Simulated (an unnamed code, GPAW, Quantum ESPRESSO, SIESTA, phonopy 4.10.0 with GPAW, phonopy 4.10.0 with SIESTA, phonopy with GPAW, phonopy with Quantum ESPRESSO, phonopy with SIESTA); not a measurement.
# BeBi3 (Pm-3m): zone-centre modes from displaced atoms, part 2 of 2

Is this structure of BeBi3 (Pm-3m) stable at the zone centre, and do the programs agree?

Quantum ESPRESSO 7.5; DFT LDA, scalar-relativistic, plane waves, JTH PAW pseudopotentials (first level; the others are named where they enter).

So far, highest optical zone-centre mode (no LO-TO term) (cm⁻¹): step 5 (from forces to phonons, Quantum ESPRESSO LDA (own cell)) 90.2.

The structure was built from a prototype and need not be the compound's stable phase.

## (7) From forces to phonons, SIESTA LDA DZP

Level of this step: DFT LDA, numerical atomic orbitals (DZP), PseudoDojo norm-conserving pseudopotentials converted to PSML (phonopy 4.10.0 with SIESTA).

The input, phonons.py:

```python
import numpy as np
import phonopy

ph = phonopy.load('phonopy_disp.yaml', produce_fc=False, is_nac=False)
f = np.load('forces.npy')
ph.forces = f - f.mean(axis=1, keepdims=True)
ph.produce_force_constants()
ph.symmetrize_force_constants()
ph.run_qpoints([[0, 0, 0]])
print('THz', np.round(ph.qpoints.frequencies[0], 3))
ph.set_irreps([0, 0, 0], degeneracy_tolerance=0.05)
ph.show_irreps()
```

Launch:

```
$ python phonons.py
```

Log:

```text
THz [-6.203 -6.203 -6.203 -1.726 -1.726 -1.726 -0.    -0.     0.     3.185
  3.185  3.185]

-------------------------------
  Irreducible representations
-------------------------------
q-point: [0. 0. 0.]
Point group: m-3m
Point group at q-point: m-3m

Original rotation matrices:

     1         2         3         4         5         6
 --------  --------  --------  --------  --------  --------
  1  0  0  -1  0  0   0 -1  0   0  1  0  -1  0  0   1  0  0
  0  1  0   0 -1  0   1  0  0  -1  0  0   0 -1  0   0  1  0
  0  0  1   0  0 -1   0  0  1   0  0 -1   0  0  1   0  0 -1

     7         8         9        10        11        12
 --------  --------  --------  --------  --------  --------
  0  1  0   0 -1  0   1  0  0  -1  0  0   0 -1  0   0  1  0
 -1  0  0   1  0  0   0 -1  0   0  1  0  -1  0  0   1  0  0
  0  0  1   0  0 -1   0  0 -1   0  0  1   0  0 -1   0  0  1

    13        14        15        16        17        18
 --------  --------  --------  --------  --------  --------
 -1  0  0   1  0  0   0  1  0   0 -1  0   0  0  1   0  0 -1
  0  1  0   0 -1  0   1  0  0  -1  0  0   1  0  0  -1  0  0
  0  0 -1   0  0  1   0  0 -1   0  0  1   0  1  0   0 -1  0

    19        20        21        22        23        24
 --------  --------  --------  --------  --------  --------
  0  0  1   0  0 -1   0  0  1   0  0 -1   0  0  1   0  0 -1
  0 -1  0   0  1  0  -1  0  0   1  0  0   0  1  0   0 -1  0
  1  0  0  -1  0  0   0 -1  0   0  1  0  -1  0  0   1  0  0

    25        26        27        28        29        30
 --------  --------  --------  --------  --------  --------
  0  0 -1   0  0  1   0  0 -1   0  0  1   0  0 -1   0  0  1
  1  0  0  -1  0  0   0 -1  0   0  1  0  -1  0  0   1  0  0
  0 -1  0   0  1  0  -1  0  0   1  0  0   0  1  0   0 -1  0

    31        32        33        34        35        36
 --------  --------  --------  --------  --------  --------
  0  0 -1   0  0  1   0  1  0   0 -1  0   1  0  0  -1  0  0
[...]
37        38        39        40        41        42
 --------  --------  --------  --------  --------  --------
[...]
43        44        45        46        47        48
 --------  --------  --------  --------  --------  --------
[...]
Transformation matrix:

 1.000  0.000  0.000
 0.000  1.000  0.000
 0.000  0.000  1.000

Rotation matrices after transformation matrix:

     E         i        C4        S4       C4^2       sgh
 --------  --------  --------  --------  --------  --------
[...]
C4        S4       C4^2       sgh       C2        sgd
 --------  --------  --------  --------  --------  --------
[...]
C4^2       sgh       C2        sgd       C3        S6
 --------  --------  --------  --------  --------  --------
[...]
C2        sgd       C3        S6        C4        S4
 --------  --------  --------  --------  --------  --------
[...]
C3        S6        C2        sgd       C3        S6
 --------  --------  --------  --------  --------  --------
[...]
C4        S4        C3        S6        C4        S4
 --------  --------  --------  --------  --------  --------
[...]
0  1  0   0 -1  0   0  0  1   0  0 -1   0  0  1   0  0 -1
  1  0  0  -1  0  0   1  0  0  -1  0  0   0 -1  0   0  1  0

    C3        S6        C2        sgd       C3        S6
 --------  --------  --------  --------  --------  --------
  0 -1  0   0  1  0  -1  0  0   1  0  0   0 -1  0   0  1  0
  0  0  1   0  0 -1   0  0  1   0  0 -1   0  0 -1   0  0  1
 -1  0  0   1  0  0   0  1  0   0 -1  0   1  0  0  -1  0  0

    C2        sgd       C3        S6        C4        S4
 --------  --------  --------  --------  --------  --------
 -1  0  0   1  0  0   0  1  0   0 -1  0   1  0  0  -1  0  0
  0  0 -1   0  0  1   0  0 -1   0  0  1   0  0 -1   0  0  1
  0 -1  0   0  1  0  -1  0  0   1  0  0   0  1  0   0 -1  0

Character table:

  1 (  -6.203): T1u
    ( 3,   0.0) ( 3, 180.0) ( 1,   0.0) ( 1, 180.0) ( 1, 180.0) ( 1,   0.0)
    ( 1,   0.0) ( 1, 180.0) ( 1, 180.0) ( 1,   0.0) ( 1, 180.0) ( 1,   0.0)
    ( 1, 180.0) ( 1,   0.0) ( 1, 180.0) ( 1,   0.0) ( 0,   0.0) ( 0,   0.0)
    ( 1, 180.0) ( 1,   0.0) ( 0,   0.0) ( 0,   0.0) ( 1,   0.0) ( 1, 180.0)
    ( 0,   0.0) ( 0,   0.0) ( 1, 180.0) ( 1,   0.0) ( 0,   0.0) ( 0,   0.0)
    ( 1,   0.0) ( 1, 180.0) ( 0,   0.0) ( 0,   0.0) ( 1,   0.0) ( 1, 180.0)
    ( 0,   0.0) ( 0,   0.0) ( 1, 180.0) ( 1,   0.0) ( 0,   0.0) ( 0,   0.0)
    ( 1, 180.0) ( 1,   0.0) ( 0,   0.0) ( 0,   0.0) ( 1,   0.0) ( 1, 180.0)

  4 (  -1.726): T2u
    ( 3,   0.0) ( 3, 180.0) ( 1, 180.0) ( 1,   0.0) ( 1, 180.0) ( 1,   0.0)
    ( 1, 180.0) ( 1,   0.0) ( 1, 180.0) ( 1,   0.0) ( 1,   0.0) ( 1, 180.0)
    ( 1, 180.0) ( 1,   0.0) ( 1,   0.0) ( 1, 180.0) ( 0,   0.0) ( 0,   0.0)
    ( 1,   0.0) ( 1, 180.0) ( 0,   0.0) ( 0,   0.0) ( 1, 180.0) ( 1,   0.0)
    ( 0,   0.0) ( 0,   0.0) ( 1,   0.0) ( 1, 180.0) ( 0,   0.0) ( 0,   0.0)
    ( 1, 180.0) ( 1,   0.0) ( 0,   0.0) ( 0,   0.0) ( 1, 180.0) ( 1,   0.0)
    ( 0,   0.0) ( 0,   0.0) ( 1,   0.0) ( 1, 180.0) ( 0,   0.0) ( 0,   0.0)
    ( 1,   0.0) ( 1, 180.0) ( 0,   0.0) ( 0,   0.0) ( 1, 180.0) ( 1,   0.0)

  7 (  -0.000): T1u
[...]
10 (   3.185): T1u
    ( 3,   0.0) ( 3, 180.0) ( 1,   0.0) ( 1, 180.0) ( 1, 180.0) ( 1,   0.0)
    ( 1,   0.0) ( 1, 180.0) ( 1, 180.0) ( 1,   0.0) ( 1, 180.0) ( 1,   0.0)
    ( 1, 180.0) ( 1,   0.0) ( 1, 180.0) ( 1,   0.0) ( 0,   0.0) ( 0,   0.0)
    ( 1, 180.0) ( 1,   0.0) ( 0,   0.0) ( 0,   0.0) ( 1,   0.0) ( 1, 180.0)
    ( 0,   0.0) ( 0,   0.0) ( 1, 180.0) ( 1,   0.0) ( 0,   0.0) ( 0,   0.0)
    ( 1,   0.0) ( 1, 180.0) ( 0,   0.0) ( 0,   0.0) ( 1,   0.0) ( 1, 180.0)
    ( 0,   0.0) ( 0,   0.0) ( 1, 180.0) ( 1,   0.0) ( 0,   0.0) ( 0,   0.0)
    ( 1, 180.0) ( 1,   0.0) ( 0,   0.0) ( 0,   0.0) ( 1,   0.0) ( 1, 180.0)
```

Numbers from this step:

```
highest optical zone-centre mode (no LO-TO term) : 106.2 cm⁻¹
lowest optical zone-centre mode                  : -206.9 cm⁻¹
```

No LO-TO term; unit eigenvectors of the mass-weighted matrix. The modes at Γ (shares of kinetic energy by element, %) (negative means imaginary):

```
mode  frequency (cm⁻¹)  symmetry  Be %  Bi %
   1            -206.9       T1u    98     2
   2            -206.9       T1u    98     2
   3            -206.9       T1u    98     2
   4             -57.6       T2u     0   100
   5             -57.6       T2u     0   100
   6             -57.6       T2u     0   100
   7               0.0       T1u     1    99
   8               0.0       T1u     1    99
   9               0.0       T1u     1    99
  10             106.2       T1u     0   100
  11             106.2       T1u     0   100
  12             106.2       T1u     0   100
```

The highest optical mode goes from 90 cm⁻¹ in the first level to 106 cm⁻¹ in the same cell.

## (8) The two compared: Quantum ESPRESSO LDA JTH PAW 50 (own cell) and SIESTA LDA DZP

Both runs label their modes, so like is set beside like.

Worked out from the results:

| Item | Value |
| --- | --- |
| root-mean-square difference | 24.88 cm⁻¹ |
| largest difference | 37.44 cm⁻¹ |

Optical modes, paired by symmetry label. Frequencies side by side, by row:

```
q (reciprocal lattice)  mode  Quantum ESPRESSO LDA JTH PAW 50 (own cell) (cm⁻¹)  SIESTA LDA DZP (cm⁻¹)
                 0 0 0     1                                             -169.5                 -206.9
                 0 0 0     2                                             -169.5                 -206.9
                 0 0 0     3                                             -169.5                 -206.9
                 0 0 0     4                                             -43.52                 -57.57
                 0 0 0     5                                             -43.52                 -57.57
                 0 0 0     6                                             -43.52                 -57.57
                 0 0 0    10                                              90.18                  106.2
                 0 0 0    11                                              90.18                  106.2
                 0 0 0    12                                              90.18                  106.2
```

The largest difference on the solved modes is 37.4 cm⁻¹, 22 % of the first level's largest frequency in size, on a mode that goes from 169i to 207i cm⁻¹.

## (9) Displaced cells, GPAW LDA dzp

Atomic orbitals (dzp) on a grid make a smaller and less complete basis than plane waves.

This step: DFT LDA, scalar-relativistic, numerical atomic orbitals (dzp), GPAW PAW setups (GPAW 26.7.0).

The input, forces.py:

```python
import os
import numpy as np
from ase.io import read, write
from gpaw import GPAW, FermiDirac
from glob import glob
from ase.parallel import parprint, world

def calculator(label):
    return GPAW(mode='lcao', basis='dzp', h=0.14, xc='LDA', kpts={'size': (10, 10, 10), 'gamma': True},
                occupations=FermiDirac(0.1), convergence={'density': 1e-7}, maxiter=200, txt=label + '.txt')

forces = []
for name in sorted(glob('POSCAR-*')):
    atoms = read(name, format='vasp')
    atoms.calc = calculator(name.replace('POSCAR', 'disp'))
    forces.append(atoms.get_forces())
    parprint(name, 'energy', round(atoms.get_potential_energy(), 6), 'eV  largest force', round(float(abs(forces[-1]).max()), 5), 'eV/A', flush=True)
if world.rank == 0:
    np.save('forces.npy', np.array(forces))
```

The input, POSCAR:

```
Be Bi
 1.0000000000000000
     4.6975784999999961    0.0000000000000000    0.0000000000000000
     0.0000000000000000    4.6975784999999961    0.0000000000000000
     0.0000000000000000    0.0000000000000000    4.6975784999999961
 Be  Bi 
   1   3
Direct
  0.0000000000000000  0.0000000000000000  0.0000000000000000
  0.5000000000000000  0.5000000000000000  0.0000000000000000
  0.5000000000000000  0.0000000000000000  0.5000000000000000
  0.0000000000000000  0.5000000000000000  0.5000000000000000
```

The input, displace.py:

```python
import phonopy
from phonopy.interface.calculator import read_crystal_structure, write_supercells_with_displacements

cell, info = read_crystal_structure('POSCAR', interface_mode='vasp')
ph = phonopy.Phonopy(cell, supercell_matrix=[1, 1, 1], primitive_matrix='P')
ph.generate_displacements(distance=0.02)
write_supercells_with_displacements('vasp', ph.supercell, ph.supercells_with_displacements)
ph.save('phonopy_disp.yaml')
print(len(ph.supercells_with_displacements), 'displaced supercells of', len(ph.supercell), 'atoms')
```

Launch:

```
$ python displace.py
$ mpirun -n 4 gpaw python forces.py
```

Log:

```text
POSCAR-001 energy -14.741212 eV  largest force 0.01111 eV/A
POSCAR-002 energy -14.740792 eV  largest force 0.05761 eV/A
```

Worked out from the results:

```
net force left over, by displaced cell : 0.00253, 0.00588 eV/Å
```

The largest force components lie between 0.011 and 0.058 eV/Å. The forces don't sum to zero: up to 0.0059 eV/Å is left over, a ripple of the grid that the frequencies inherit.

## (10) Force constants by phonopy, GPAW LDA dzp

phonons.py is that of step 7.

Launch:

```
$ python phonons.py
```

Log:

```text
THz [-3.034 -3.034 -3.034 -1.265 -1.265 -1.265 -0.    -0.     0.     2.924
  2.924  2.924]

-------------------------------
  Irreducible representations
-------------------------------
q-point: [0. 0. 0.]
Point group: m-3m
Point group at q-point: m-3m

Original rotation matrices:

     1         2         3         4         5         6
 --------  --------  --------  --------  --------  --------
  1  0  0  -1  0  0   0 -1  0   0  1  0  -1  0  0   1  0  0
  0  1  0   0 -1  0   1  0  0  -1  0  0   0 -1  0   0  1  0
  0  0  1   0  0 -1   0  0  1   0  0 -1   0  0  1   0  0 -1

     7         8         9        10        11        12
 --------  --------  --------  --------  --------  --------
[...]
13        14        15        16        17        18
 --------  --------  --------  --------  --------  --------
[...]
37        38        39        40        41        42
[...]
43        44        45        46        47        48
[...]
Transformation matrix:

 1.000  0.000  0.000
 0.000  1.000  0.000
 0.000  0.000  1.000
[...]
C4^2       sgh       C2        sgd       C3        S6
[...]
C2        sgd       C3        S6        C4        S4
[...]
C3        S6        C2        sgd       C3        S6
[...]
C4        S4        C3        S6        C4        S4
[...]
C3        S6        C2        sgd       C3        S6
 --------  --------  --------  --------  --------  --------
[...]
C2        sgd       C3        S6        C4        S4
 --------  --------  --------  --------  --------  --------
[...]
0  0 -1   0  0  1   0  0 -1   0  0  1   0  0 -1   0  0  1
  0 -1  0   0  1  0  -1  0  0   1  0  0   0  1  0   0 -1  0

Character table:

  1 (  -3.034): T1u
    ( 3,   0.0) ( 3, 180.0) ( 1,   0.0) ( 1, 180.0) ( 1, 180.0) ( 1,   0.0)
    ( 1,   0.0) ( 1, 180.0) ( 1, 180.0) ( 1,   0.0) ( 1, 180.0) ( 1,   0.0)
    ( 1, 180.0) ( 1,   0.0) ( 1, 180.0) ( 1,   0.0) ( 0,   0.0) ( 0,   0.0)
[...]
4 (  -1.265): T2u
[...]
7 (  -0.000): T1u
[...]
10 (   2.924): T1u
[...]
( 0,   0.0) ( 0,   0.0) ( 1, 180.0) ( 1,   0.0) ( 0,   0.0) ( 0,   0.0)
    ( 1, 180.0) ( 1,   0.0) ( 0,   0.0) ( 0,   0.0) ( 1,   0.0) ( 1, 180.0)
```

Numbers from this step:

```
highest optical zone-centre mode (no LO-TO term) : 97.52 cm⁻¹
lowest optical zone-centre mode                  : -101.2 cm⁻¹
```

No LO-TO term; unit eigenvectors of the mass-weighted matrix. Modes at Γ, with each element's share of the kinetic energy (negative means imaginary):

```
mode  frequency (cm⁻¹)  symmetry  Be %  Bi %
   1            -101.2       T1u    95     5
   2            -101.2       T1u    95     5
   3            -101.2       T1u    95     5
   4             -42.2       T2u     0   100
   5             -42.2       T2u     0   100
   6             -42.2       T2u     0   100
   7               0.0       T1u     1    99
   8               0.0       T1u     1    99
   9               0.0       T1u     1    99
  10              97.5       T1u     3    97
  11              97.5       T1u     3    97
  12              97.5       T1u     3    97
```

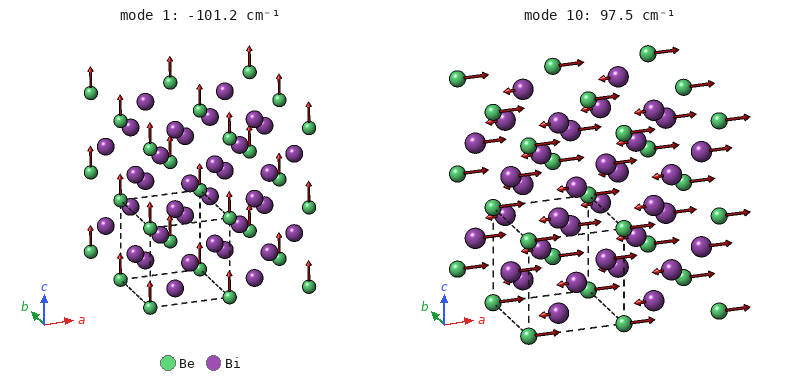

Displacement patterns of modes 1 and 10 at Γ; arrows are exaggerated. 2×2×2 cells are drawn. Some periodic images of atoms are drawn too.

The highest optical mode goes from 90 cm⁻¹ in the first level to 98 cm⁻¹ in the same cell.

## (11) Side by side: Quantum ESPRESSO LDA JTH PAW 50 (own cell) and GPAW LDA dzp

Worked out from the results:

```
root-mean-square difference : 39.66 cm⁻¹
largest difference          : 68.28 cm⁻¹
```

Optical modes, paired by symmetry label. Frequencies side by side, by row:

```
q (reciprocal lattice)  mode  Quantum ESPRESSO LDA JTH PAW 50 (own cell) (cm⁻¹)  GPAW LDA dzp (cm⁻¹)
                 0 0 0     1                                             -169.5               -101.2
                 0 0 0     2                                             -169.5               -101.2
                 0 0 0     3                                             -169.5               -101.2
                 0 0 0     4                                             -43.52               -42.18
                 0 0 0     5                                             -43.52               -42.18
                 0 0 0     6                                             -43.52               -42.18
                 0 0 0    10                                              90.18                97.52
                 0 0 0    11                                              90.18                97.52
                 0 0 0    12                                              90.18                97.52
```

The largest difference on the solved modes is 68.3 cm⁻¹, 40 % of the first level's largest frequency in size, on a mode that goes from 169i to 101i cm⁻¹.

## (12) The ladder

Results are set side by side.

Optical modes at the zone centre, no LO-TO term. Levels:

```
                                     level  volume (Å³/atom)  highest (cm⁻¹)  median (cm⁻¹)  lowest optical (cm⁻¹)  imaginary modes
Quantum ESPRESSO LDA JTH PAW 50 (own cell)             25.92            90.2          -43.5                 -169.5                6
                            SIESTA LDA DZP             25.92           106.2          -57.6                 -206.9                6
                              GPAW LDA dzp             25.92            97.5          -42.2                 -101.2                6
```

The highest mode spans 90.2 to 106.2 cm⁻¹ over the rows.

## (13) Results

| Property | Result |
| --- | --- |
| space group after relaxation | Pm-3m |
| highest and lowest optical mode, Quantum ESPRESSO LDA JTH PAW 50 (own cell) | 90 and -170 cm⁻¹ |
| highest and lowest optical mode, SIESTA LDA DZP | 106 and -207 cm⁻¹ |
| highest and lowest optical mode, GPAW LDA dzp | 98 and -101 cm⁻¹ |
| highest optical zone-centre mode (no LO-TO term) (first level) | 90.2 cm⁻¹ |

In words: With Quantum ESPRESSO LDA the optical modes of BeBi3 at the zone centre run from 169i to 90 cm⁻¹, so the structure is a saddle point at this level. In the first level's cell, SIESTA LDA DZP misses Quantum ESPRESSO LDA JTH PAW 50 by 15 %, and GPAW LDA dzp, the farthest, misses it by 23 % of its largest frequency in size (root mean square). SIESTA LDA DZP and GPAW LDA dzp stand 37 % apart by the same measure. Imaginary modes count as negative numbers here; near zero a small change of the force constants moves a frequency far, so these shares overstate differences in soft modes and another measure could rank the levels otherwise. The forces of GPAW LDA dzp don't sum to zero, a ripple of the grid, which takes part in the differences above. Every level has imaginary modes at the zone centre, so this structure is a saddle point. These are harmonic frequencies at zero temperature: anharmonic shifts and linewidths and thermal expansion are left out. Spin-orbit coupling is left out, which can matter for the heavy elements here. In a metal the frequencies hang on the k mesh and the smearing, most of all near Kohn anomalies. The runs are without spin polarisation, although the cell has an odd electron count or an open d or f shell, so a magnetic state was not tested. The unnamed code's run uses PAW files made for PBE under another functional. The structure is a hypothetical one, built on a prototype. The electrons are smeared by 0.1 eV in the forces, which acts like an electron temperature; in a metal or semimetal, modes can move by several per cent with it and with the k mesh.

[Host names and launcher messages were left out of these logs when they were recorded.]

[Logs are printed without paths, hosts, clocks, repeated set-up lines and the standing remarks that a program may print on its own settings, such as how far it seeks lower states.]

[Hosts, paths, dates, database ids (printed as entryN), source tags and the programs' standing remarks are cut or masked in the printed files.]
